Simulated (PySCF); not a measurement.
## Electronic structure of C4H16N2OSi2 in real space

```yaml
atoms:
  - { symbol: C, position_ang: [3.2380, 0.2156, 1.3615] }
  - { symbol: Si, position_ang: [1.8648, -0.1181, 0.0939] }
  - { symbol: N, position_ang: [1.3755, -1.7834, 0.1107] }
  - { symbol: O, position_ang: [2.3268, 0.0822, -1.4635] }
  - { symbol: N, position_ang: [0.6424, 1.0493, 0.4391] }
  - { symbol: C, position_ang: [-0.4239, 1.4542, -0.4470] }
  - { symbol: C, position_ang: [-1.7561, 0.7394, -0.1903] }
  - { symbol: C, position_ang: [-1.7331, -0.7176, -0.6370] }
  - { symbol: Si, position_ang: [-3.3135, -1.6616, -0.1852] }
  - { symbol: H, position_ang: [2.9376, -0.0967, 2.3558] }
  - { symbol: H, position_ang: [4.1369, -0.3353, 1.1055] }
  - { symbol: H, position_ang: [3.4985, 1.2669, 1.4143] }
  - { symbol: H, position_ang: [1.5151, -2.3045, -0.7400] }
  - { symbol: H, position_ang: [1.6277, -2.3501, 0.9031] }
  - { symbol: H, position_ang: [2.5109, 0.9664, -1.7673] }
  - { symbol: H, position_ang: [0.3838, 1.1876, 1.4036] }
  - { symbol: H, position_ang: [-0.0998, 1.2575, -1.4703] }
  - { symbol: H, position_ang: [-0.5762, 2.5373, -0.3357] }
  - { symbol: H, position_ang: [-2.5456, 1.2763, -0.7218] }
  - { symbol: H, position_ang: [-1.9788, 0.7978, 0.8786] }
  - { symbol: H, position_ang: [-1.5745, -0.7490, -1.7173] }
  - { symbol: H, position_ang: [-0.8664, -1.2059, -0.1890] }
  - { symbol: H, position_ang: [-4.4867, -1.0091, -0.7781] }
  - { symbol: H, position_ang: [-3.4863, -1.6832, 1.2710] }
  - { symbol: H, position_ang: [-3.2281, -3.0356, -0.6854] }
```

Geometry: GFN2-xTB.

Method: PBE0/pcSseg-1, SCF density, gas phase, non-relativistic in PySCF 2.14.0.

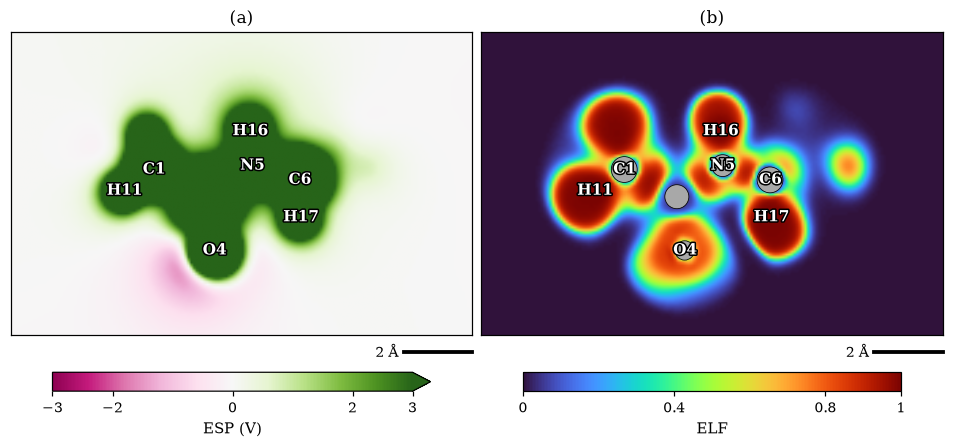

Figure 1. (a) electrostatic potential; (b) ELF on the plane of atoms C6, N5 and H16. Grey discs cover the atomic cores in the ELF map.

Q: What do the fields say about this system?

A: The plane passes through C, O, N and H nuclei. C–N (1.44 Å): the ELF peaks at about 0.90 between the atoms: a shared electron pair. N–H (1.01 Å): the ELF climbs to about 1 towards the hydrogen, as it does in any bond to H: an ordinary covalent bond to hydrogen. The ELF also peaks beside O4, away from the bonds: lone-pair regions. In this plane, outside the dense part of the molecule, the potential is most negative (−1.5 V) near O4.

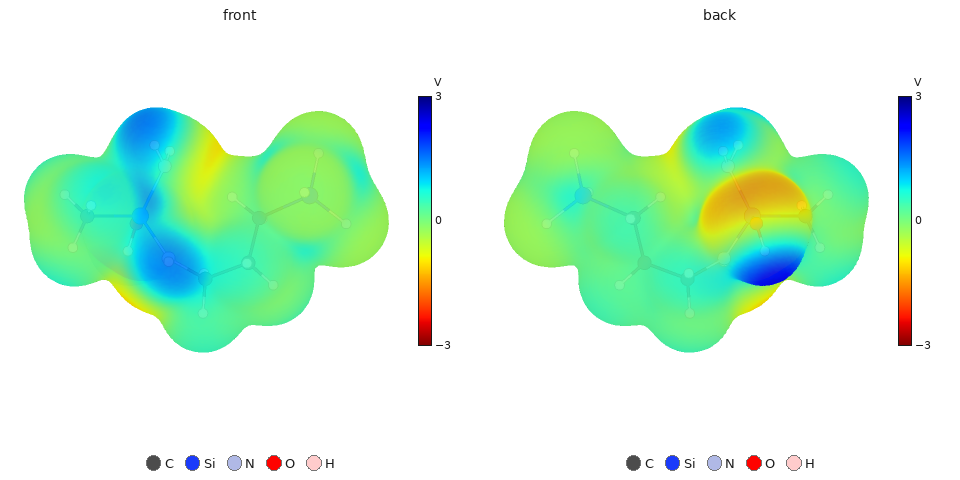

Figure 2. The molecular electrostatic potential painted on the density surface at 0.002 e/bohr³, seen from the front and from behind; the colour scale runs from red (negative) to blue (positive).

Q: Which sites attract a positive test charge, and which a negative one?

A: A positive charge is drawn to the negative regions and a negative charge to the positive ones. The most negative region (about −1.4 V) lies over O4, the most positive (about +2.2 V) over H15. O4 is a likely acceptor of a hydrogen bond.

Run time: the PBE0/pcSseg-1 NMR shielding run behind this (25 atoms in its input) took 3.5 min of wall time on one thread of Intel Xeon at 2.5 GHz, with a peak memory of 1.1 GiB. The host was shared with other jobs, which can slow a run.
